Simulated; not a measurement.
CH5BFN: several calculations on one system

### Relaxation

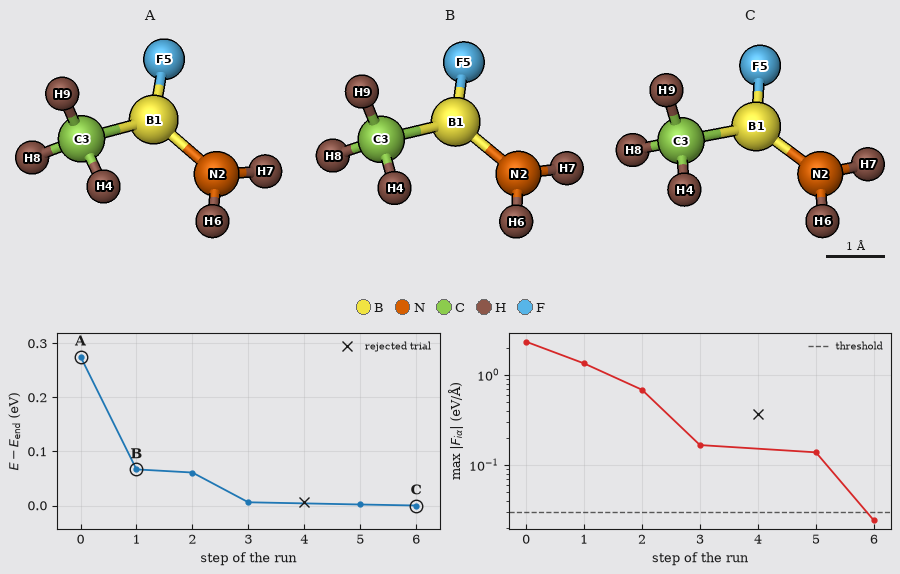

Frames of a relaxation of CH$_{5}$BFN, marked on the history of the run. Style: ball-and-stick. Shown at a tilt.

The run was meant to prepare an end point of a later path (reaction) calculation, from a guessed geometry; whether the relaxed structure still is that end point isn't judged here.

The calculation used UKS PBE0-D4/6-31G* in the program.

Input
```yaml
crystal:
  periodic: [false, false, false]
  atoms:
    - { symbol: B, position_ang: [-0.063039, 0.342059, 0.560875] }
    - { symbol: "N", position_ang: [1.357389, 0.082677, 0.288576] }
    - { symbol: C, position_ang: [-1.031217, -0.256844, -0.499575] }
    - { symbol: H, position_ang: [-0.317011, -0.809445, -1.098131] }
    - { symbol: F, position_ang: [-0.393707, 1.008712, 1.671707] }
    - { symbol: H, position_ang: [1.678106, -0.396753, -0.536423] }
    - { symbol: H, position_ang: [2.101226, 0.479884, 0.846089] }
    - { symbol: H, position_ang: [-1.538109, 0.488021, -1.126233] }
    - { symbol: H, position_ang: [-1.793738, -0.93831, -0.106986] }
magnetization:
  spin_polarized: true
basis:
  gaussian: { orbitals: "6-31G*" }
hamiltonian:
  xc: pbe0
  dispersion: d4
relax:
  f_tol: 0.03
  max_steps: 50
```

Launched with:
```bash
dft run input.yaml --threads 2 --pin off --max-ram 3072MiB --backend cpu --events-out ev --progress --plain --runs-dir out
```

> What happens along the run?

The largest move after the best rigid fit is that of H4, 0.37 Å. Largest moves by element: H 0.37 Å, B 0.14 Å, F 0.13 Å, N 0.08 Å, C 0.05 Å. Among the contacts that change: B1–N2 1.469 → 1.401 Å, B1–C3 1.556 → 1.572 Å, C3–H4 1.083 → 1.095 Å, B1–F5 1.337 → 1.348 Å. Among the angles between lasting bonds that change: B1–C3–H4 99.4° → 113.7°, N2–B1–C3 114.0° → 123.7°, C3–B1–F5 127.2° → 119.1°. Over 5 accepted moves (6 points after the start) the energy falls by 0.276 eV. Largest force component: 2.3 eV/Å at the start, 0.024 eV/Å at the end. The line search rejected the trial step at point 4 of the run, counted from 0. The run took 6.1 s on 2 threads of AMD EPYC 9R45 96-Core Processor (Zen 5), with other jobs on the host, peak memory 0.2 GiB. From step 0 to 1: H4 moves most (0.20 Å), energy −0.209 eV. From step 1 to 6: H4 moves most (0.18 Å), energy −0.067 eV.

| step | E − E(0), eV | largest force component, eV/Å | note |
| --- | --- | --- | --- |
| 0 | 0.0000 | 2.3399 |  |
| 1 | -0.2087 | 1.3433 |  |
| 2 | -0.2146 | 0.6847 |  |
| 3 | -0.2696 | 0.1666 |  |
| 4 | -0.2690 | 0.3682 | rejected |
| 5 | -0.2737 | 0.1383 |  |
| 6 | -0.2756 | 0.0243 |  |

### Relaxation

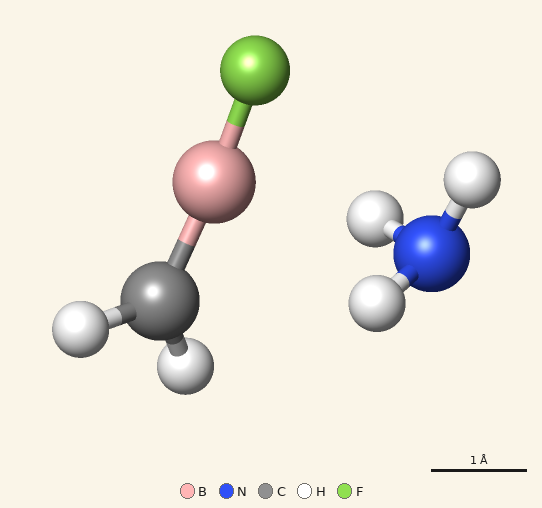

CH5BFN, before the relaxation. The picture is a ball-and-stick view, seen at a tilt.

The run was meant to prepare an end point of a later path (reaction) calculation, from a guessed geometry; whether the relaxed structure still is that end point isn't judged here.

Theory: UKS PBE0-D4/6-31G* in the program.

The input:
```yaml
crystal:
  periodic: [false, false, false]
  atoms:
    - { symbol: B, position_ang: [-0.800543, 0.422596, 0.77576] }
    - { symbol: "N", position_ang: [1.715355, -0.292124, -0.341458] }
    - { symbol: C, position_ang: [-1.467034, -0.109558, -0.320407] }
    - { symbol: H, position_ang: [0.816106, -0.771451, -0.344637] }
    - { symbol: F, position_ang: [-0.327117, 0.889072, 1.882623] }
    - { symbol: H, position_ang: [1.590778, 0.635141, -0.73214] }
    - { symbol: H, position_ang: [2.028805, -0.197949, 0.617916] }
    - { symbol: H, position_ang: [-1.021044, -0.276217, -1.293612] }
    - { symbol: H, position_ang: [-2.535405, -0.29951, -0.244146] }
magnetization:
  spin_polarized: true
basis:
  gaussian: { orbitals: "6-31G*" }
hamiltonian:
  xc: pbe0
  dispersion: d4
relax:
  f_tol: 0.03
  max_steps: 50
```

Command:
```bash
dft run input.yaml --threads 2 --pin off --max-ram 3072MiB --backend cpu --events-out ev --progress --plain --runs-dir out
```

### Predict the outcome.

The largest move after the best rigid fit is that of H4, 1.11 Å. By element the largest moves are H 1.11 Å, N 0.69 Å, F 0.67 Å, B 0.60 Å, C 0.23 Å. Among the contacts that change: B1–N2 2.844 → 1.618 Å, B1–F5 1.291 → 1.363 Å, B1–C3 1.389 → 1.419 Å, C3–H8 1.083 → 1.091 Å. New bonds form, among them: B1–N2 (2.84 → 1.62 Å). Among the angles between lasting bonds that change: C3–B1–F5 172.3° → 136.5°, B1–C3–H9 118.9° → 122.6°, H8–C3–H9 116.1° → 113.8°. Over 19 accepted moves (20 points after the start) the energy falls by 1.408 eV. Largest force component: 0.22 eV/Å at the start, 0.005 eV/Å at the end. The line search rejected the trial step at point 18 of the run, counted from 0.

History of the run:

```csv
step,"E − E(0), eV","largest force component, eV/Å",note
0,0.0000,0.2217,
1,-0.0028,0.6318,
2,-0.0196,0.6347,
3,-0.0533,0.5755,
4,-0.0661,0.2676,
5,-0.0680,0.4160,
6,-0.0746,0.2808,
7,-0.0850,0.2360,
8,-0.1034,0.5027,
9,-0.1583,0.8169,
10,-0.4060,1.9519,
11,-0.9471,1.5316,
12,-1.2384,1.0844,
13,-1.3154,0.4431,
14,-1.3388,0.3563,
15,-1.3779,0.2192,
16,-1.4014,0.1100,
17,-1.4029,0.5802,
18,-1.3805,0.8086,rejected
19,-1.4077,0.0375,
20,-1.4078,0.0050,
```

Final geometry:

```xyz
9

B    -0.3612    0.0855    0.5380
N     1.1630   -0.0928    0.0239
C    -1.3827    0.0668   -0.4469
H     1.6082   -0.9196    0.4254
F    -0.2971    0.2212    1.8929
H     1.1514   -0.1881   -0.9899
H     1.7456    0.7087    0.2709
H    -1.1914   -0.0604   -1.5131
H    -2.4359    0.1787   -0.2012
```

The end point in the same view:

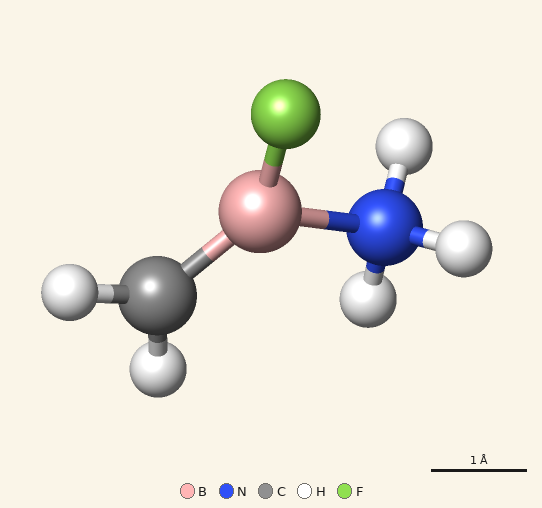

### Path

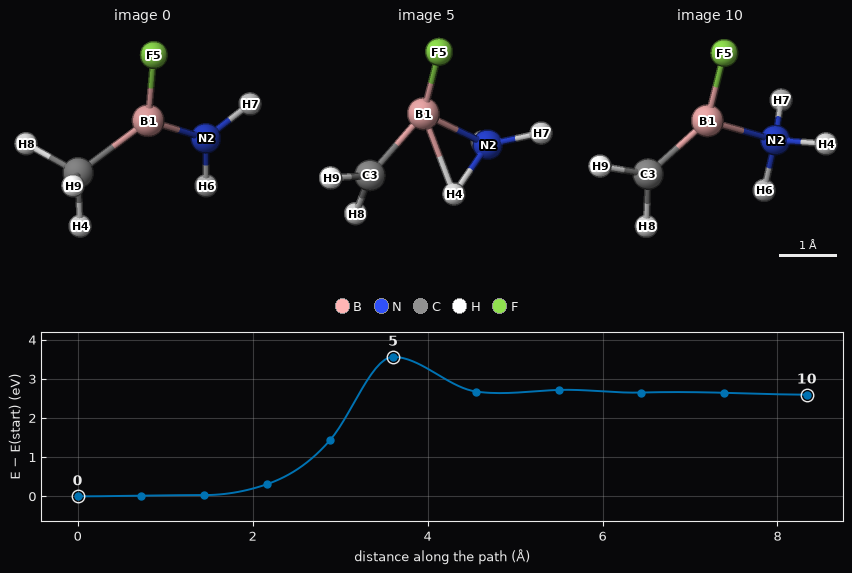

A nudged-elastic-band calculation for CH5BFN. Images are numbered from 0 (start) to 10 (end). The picture is a ball-and-stick view, seen at a tilt.

Method: UKS PBE0-D4/6-31G* in the program. Run with 9 movable images; climbing image; force threshold 0.05 eV/Å; iteration limit 60; starting path through a guess of the saddle point.

Read off the barrier and say what moves.

Answer. The path has more than one stage, and so few images may leave a stage unresolved. Breaking: C3–H4 (1.09 → 1.58 at the top → 3.27 Å). Forming: N2–H4 (2.79 → 1.28 at the top → 1.02 Å). The highest point, image 5, lies 3.56 eV above the start and 0.96 eV above the end; the end is at +2.60 eV relative to the start. The band converged in 14 iterations. The largest component of the band force went from 15 to 0.031 eV/Å. The climbing image converged on the top of the path. Its vibrational analysis gives one imaginary mode (1619i cm⁻¹), as a transition state must have.
